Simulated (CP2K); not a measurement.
# GFN2-xTB run of C2H6BNS2 (SMILES CC1SSB1N)

What is the vertical ionisation energy of C2H6BNS2 at GFN2-xTB? The job is set up through an ASE script.

The results are computed with CP2K 2026.2.

2 further runs of the same task are left out: 2 set aside as unsound or not needed.

## Step 1: The structure to begin with

The species is C2H6BNS2 (12 atoms), meant as a singlet with charge 0. As SMILES, `CC1SSB1N`. The shape comes from a force field and isn't a relaxed structure.

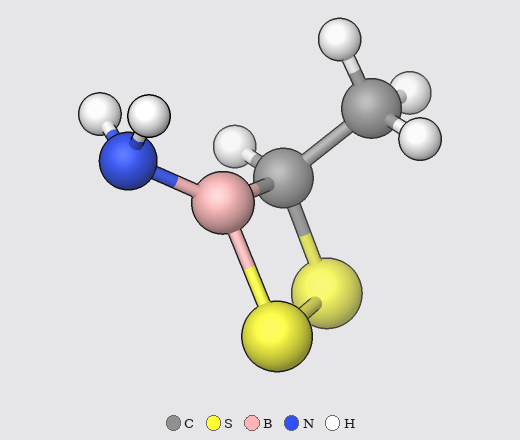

The structure, seen from a chosen angle (carbon grey, sulfur yellow, boron pink, nitrogen blue, hydrogen white).

## Step 2: Energy and forces at GFN2-xTB

The input, molecule.xyz:

```xyz
12

C      0.442200    -0.407300     1.479600
C      0.267200     0.622900     0.309900
S      1.794800     1.493500     0.028300
S      1.788800     0.338200    -1.700400
B     -0.035000    -0.140200    -1.103800
N     -1.338800    -0.351400    -1.836600
H      1.229300    -1.098100     1.278800
H     -0.526900    -0.887800     1.603400
H      0.631100     0.202600     2.447300
H     -0.529800     1.364100     0.546800
H     -2.090300     0.177800    -1.319900
H     -1.555700    -1.369500    -1.699500
```

The input, calc.py:

```python
import numpy as np
from ase.io import read
from ase.calculators.cp2k import CP2K

atoms = read("molecule.xyz")
atoms.set_cell([19.9, 18.9, 20.3])
atoms.center()
cp2k_input = """
&FORCE_EVAL
   METHOD Quickstep
   &DFT
      &QS
         METHOD XTB
         EPS_DEFAULT 1.0E-10
         &XTB
            GFN_TYPE TBLITE
            &TBLITE
               METHOD GFN2
            &END TBLITE
            CHECK_ATOMIC_CHARGES F
         &END XTB
      &END QS
      &POISSON
         PERIODIC NONE
         POISSON_SOLVER ANALYTIC
      &END POISSON
      &SCF
         SCF_GUESS ATOMIC
         EPS_SCF 1.0E-07
         MAX_SCF 150
         ADDED_MOS 8
         &DIAGONALIZATION
            ALGORITHM STANDARD
         &END DIAGONALIZATION
         &MIXING
            METHOD DIRECT_P_MIXING
            ALPHA 0.4
         &END MIXING
      &END SCF
      &PRINT
         &MOMENTS
            PERIODIC F
            REFERENCE COM
            MAX_MOMENT 1
         &END MOMENTS
         &MO ON
            ENERGIES T
            OCCUPATION_NUMBERS T
            NDIGITS 6
            &EACH
               QS_SCF 0
            &END EACH
            ADD_LAST NUMERIC
         &END MO
         &HIRSHFELD OFF
         &END HIRSHFELD
      &END PRINT
   &END DFT
   &SUBSYS
   &END SUBSYS
&END FORCE_EVAL
"""
cp2k = CP2K(command="cp2k.psmp -s", label="molecule", inp=cp2k_input, basis_set=None, basis_set_file=None, potential_file=None, pseudo_potential=None, xc=None, cutoff=None, max_scf=None, charge=None, uks=False,
            force_eval_method=None, print_level="LOW", poisson_solver=None, stress_tensor=False)
atoms.calc = cp2k
print("E / eV:", round(atoms.get_potential_energy(), 6))
forces = atoms.get_forces()
print(np.array2string(forces, precision=5, suppress_small=True))
print("largest force / (eV/A): %.4f" % np.linalg.norm(forces, axis=1).max())
```

On the command line:

```sh
OMP_NUM_THREADS=1 python calc.py
```

Output:

```text
E / eV: -489.105217
[[-1.02122  2.43936  1.00983]
 [-2.07664 -1.08624  0.69318]
 [ 0.68257  0.04197 -0.52399]
 [-1.27702 -0.84806 -0.45848]
 [ 0.91058  1.90666 -0.8202 ]
 [ 1.01227 -0.84256  2.6687 ]
 [ 0.35653 -0.27811 -0.00019]
 [ 0.19867 -0.3115   0.10437]
 [-0.00979 -1.14777 -1.43556]
 [ 0.3659  -0.37059  0.28567]
 [ 0.86604 -0.73182 -0.76436]
 [-0.00789  1.22864 -0.75896]]
largest force / (eV/A): 2.9760
```

molecule.out:

```text
CP2K| version string:                                       CP2K version 2026.2
 CP2K| Input file name                                              molecule.inp

 GLOBAL| Basis set file name                                           BASIS_SET
 GLOBAL| Potential file name                                           POTENTIAL
 GLOBAL| Coordinate file name                                      __STD_INPUT__
 GLOBAL| Method name                                                        CP2K
 GLOBAL| Project name                                                   molecule
 GLOBAL| Run type                                                   ENERGY_FORCE
 GLOBAL| FFT library                                                       FFTW3
 GLOBAL| Diagonalization library                                       ScaLAPACK
 GLOBAL| Global print level                                                  LOW
 GLOBAL| Total number of message passing processes                             1
 GLOBAL| Number of threads for this process                                    1
 GLOBAL| CPU model name                                                  UNKNOWN

 GENERATE|  Preliminary Number of Bonds generated:                             0
 GENERATE|  Achieved consistency in connectivity generation.

[... 6 lines left out ...]
 *** WARNING in qs_kind_types.F:2330 :: Information provided in the input ***
[... 65 lines left out ...]
  Step     Update method      Time    Convergence         Total energy    Change
[... 26 lines left out ...]
  Repulsive potential energy:                                   0.13102706448333
[... 2 lines left out ...]
  Non-self consistent dispersion energy:                        0.00002119467364
[... 4 lines left out ...]
  Total energy:                                               -17.97428679365867
[... 3 lines left out ...]
 TB_DIPOLE| Ref. Point [Bohr]      20.69251838      18.58642725      17.54144981
[... 2 lines left out ...]
 TB_DIPOLE| Derivative [a.u.]       0.00000000       0.00000000       0.00000000
[... 39 lines left out ...]
 -------------------------------------------------------------------------------
```

It took 0.74 s on 1 thread of Arm Neoverse V2, shared host.

## Step 3: The doublet cation

molecule.xyz is that of step 2.

The input, run.py:

```python
import numpy as np
from ase.io import read
from ase.calculators.cp2k import CP2K

atoms = read("molecule.xyz")
atoms.set_cell([19.9, 18.9, 20.3])
atoms.center()
template = """
&FORCE_EVAL
 METHOD QUICKSTEP
 &DFT
  CHARGE 1
  MULTIPLICITY 2
  UNRESTRICTED_KOHN_SHAM T
  ! Quickstep
  &QS
   METHOD XTB
   EPS_DEFAULT 1.0E-10
   &XTB
    GFN_TYPE TBLITE
    &TBLITE
     METHOD GFN2
    &END TBLITE
    CHECK_ATOMIC_CHARGES F
   &END XTB
  &END QS
  &POISSON
   PERIODIC NONE
   POISSON_SOLVER ANALYTIC
  &END POISSON
  ! SCF settings
  &SCF
   SCF_GUESS ATOMIC
   EPS_SCF 1.0E-07
   MAX_SCF 150
   ADDED_MOS 8
   &DIAGONALIZATION
    ALGORITHM STANDARD
   &END DIAGONALIZATION
   &MIXING
    METHOD DIRECT_P_MIXING
    ALPHA 0.4
   &END MIXING
   &SMEAR ON
    METHOD FERMI_DIRAC
    ELECTRONIC_TEMPERATURE [K] 300
   &END SMEAR
  &END SCF
  &PRINT
   &MOMENTS
    PERIODIC F
    REFERENCE COM
    MAX_MOMENT 1
   &END MOMENTS
   &MO ON
    ENERGIES T
    OCCUPATION_NUMBERS T
    NDIGITS 6
    &EACH
     QS_SCF 0
    &END EACH
    ADD_LAST NUMERIC
   &END MO
   &HIRSHFELD OFF
   &END HIRSHFELD
  &END PRINT
 &END DFT
 &SUBSYS
 &END SUBSYS
&END FORCE_EVAL
"""
cp2k = CP2K(command="cp2k.psmp -s", label="calc", inp=template, basis_set=None, basis_set_file=None, potential_file=None, pseudo_potential=None, xc=None, cutoff=None, max_scf=None, charge=None, uks=False,
            force_eval_method=None, print_level="LOW", poisson_solver=None, stress_tensor=False)
atoms.calc = cp2k
print("E / eV:", round(atoms.get_potential_energy(), 6))
forces = atoms.get_forces()
print(np.array2string(forces, precision=5, suppress_small=True))
print("largest force / (eV/A): %.4f" % np.linalg.norm(forces, axis=1).max())
```

On the command line:

```sh
OMP_NUM_THREADS=1 python run.py
```

Output:

```text
E / eV: -476.698622
[[-0.86296  2.46817  1.03475]
 [-2.17255 -0.91008  0.61025]
 [ 0.60751 -0.6052  -1.47839]
 [-0.32437 -0.04804  0.15227]
 [-0.82861  1.52656 -0.91603]
 [ 1.99857 -0.66517  3.41209]
 [ 0.33039 -0.33829  0.03885]
 [ 0.24921 -0.24285  0.11168]
 [-0.06276 -1.19789 -1.43514]
 [ 0.41777 -0.40408  0.3226 ]
 [ 0.72234 -0.70789 -0.81262]
 [-0.07453  1.12476 -1.04031]]
largest force / (eV/A): 4.0099
```

calc.out:

```text
CP2K| version string:                                       CP2K version 2026.2
 CP2K| Input file name                                                  calc.inp

 GLOBAL| Basis set file name                                           BASIS_SET
 GLOBAL| Potential file name                                           POTENTIAL
 GLOBAL| Coordinate file name                                      __STD_INPUT__
 GLOBAL| Method name                                                        CP2K
 GLOBAL| Project name                                                       calc
 GLOBAL| Run type                                                   ENERGY_FORCE
 GLOBAL| FFT library                                                       FFTW3
 GLOBAL| Diagonalization library                                       ScaLAPACK
 GLOBAL| Global print level                                                  LOW
 GLOBAL| Total number of message passing processes                             1
 GLOBAL| Number of threads for this process                                    1
 GLOBAL| CPU model name                                                  UNKNOWN

 GENERATE|  Preliminary Number of Bonds generated:                             0
 GENERATE|  Achieved consistency in connectivity generation.

[... 6 lines left out ...]
 *** WARNING in qs_kind_types.F:2330 :: Information provided in the input ***
[... 73 lines left out ...]
  Step     Update method      Time    Convergence         Total energy    Change
[... 28 lines left out ...]
  Repulsive potential energy:                                   0.13102706448333
[... 2 lines left out ...]
  Non-self consistent dispersion energy:                        0.00002119467364
[... 4 lines left out ...]
  Total energy:                                               -17.51835278290923
[... 3 lines left out ...]
 TB_DIPOLE| Ref. Point [Bohr]      20.69251838      18.58642725      17.54144981
[... 2 lines left out ...]
 TB_DIPOLE| Derivative [a.u.]       0.00000000       0.00000000       0.00000000
[... 49 lines left out ...]
 -------------------------------------------------------------------------------
```

It took 0.78 s on 1 thread of Arm Neoverse V2, shared host.

## Step 4: Outcome

Level: GFN2-xTB.

| quantity | value |
| --- | --- |
| singlet C2H6BNS2: total energy | -17.97429 Eh |
| singlet C2H6BNS2: dipole moment (from atomic charges alone) | 3.53 D |
| singlet C2H6BNS2: HOMO energy | -9.57 eV |
| singlet C2H6BNS2: LUMO energy | -7.36 eV |
| singlet C2H6BNS2: HOMO–LUMO gap | 2.21 eV |
| doublet cation: total energy | -17.51835 Eh |
| doublet cation: HOMO energy (highest over α and β) | -15.56 eV |
| doublet cation: LUMO energy (lowest over α and β) | -15.19 eV |
| vertical ionisation energy (to the doublet cation) | 12.407 eV |

In words: The vertical ionisation energy comes to 12.41 eV (1197 kJ/mol). xTB total energies overstate such differences by several eV unless an empirical shift is taken off; none is applied here. The dipole (singlet C2H6BNS2) comes from point charges on the atoms alone, without atomic dipoles, so it is partial.
